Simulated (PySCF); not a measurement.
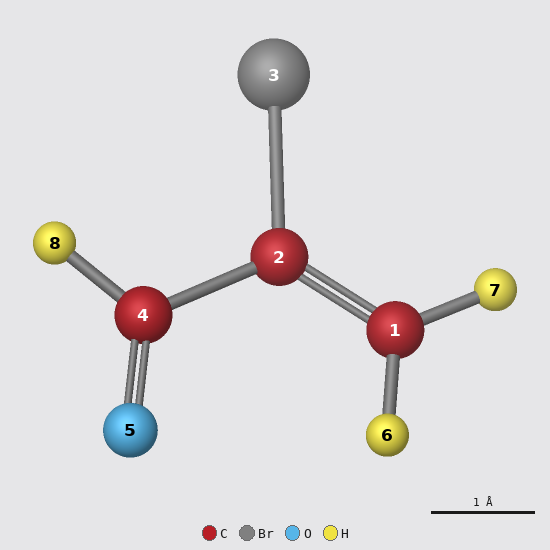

The computed structure is the end point of a PBE0-D3(BJ)/def2-SVP optimisation. No frequency run is at hand to confirm it as a minimum.

### What is the geometry at C4?

C4 has 3 neighbours (C2 at 1.49, O5 at 1.20, H8 at 1.12 Å); the arrangement is trigonal planar.

### What is the geometry at C1?

C1 has 3 neighbours (C2 at 1.34, H6 at 1.09, H7 at 1.09 Å); the arrangement is trigonal planar.

### Describe the coordination of atom 2.

C2 has 3 neighbours (C1 at 1.34, Br3 at 1.88, C4 at 1.49 Å); the arrangement is trigonal planar.

### What is the dihedral angle C1–C2–C4–O5?

1° in size, that is syn (eclipsed).

The PBE0-D3(BJ)/def2-SVP geometry optimisation behind this (8 atoms in its input) took 23 s (wall time) on one thread of Arm Neoverse V1, with a peak memory of 0.42 GiB. The host was shared, so the time is rough.
